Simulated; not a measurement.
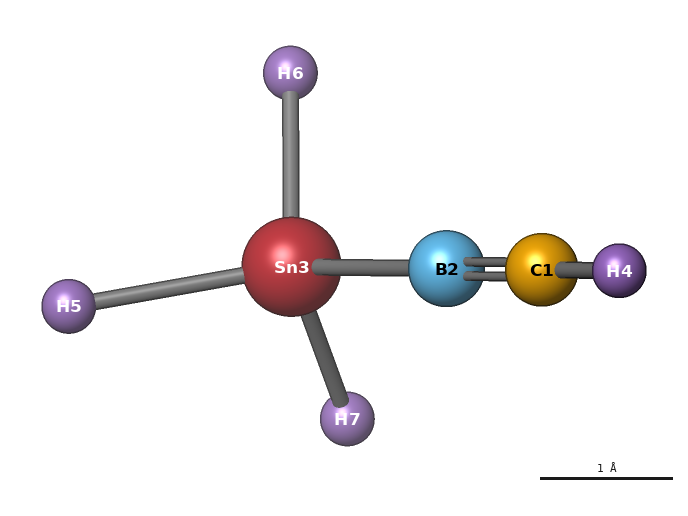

Atoms carry their numbers in the input. State: charge −1, singlet. The geometry was computed by an optimisation with PBE0-D4/def2-TZVPD. No frequency run is at hand to confirm it as a minimum.

What are the angles B2–C1–H4, C1–B2–Sn3, B2–Sn3–H5, H5–Sn3–H6?

| angle | degrees |
| --- | --- |
| B2–C1–H4 | 180.0 |
| C1–B2–Sn3 | 180.0 |
| B2–Sn3–H5 | 116.5 |
| H5–Sn3–H6 | 101.6 |

Timing: the PBE0-D4/def2-TZVPD relaxation behind this (7 atoms in its input) took 23 s of wall time on 2 threads of Arm Neoverse V2. The host was shared with other jobs. The program was a development build.
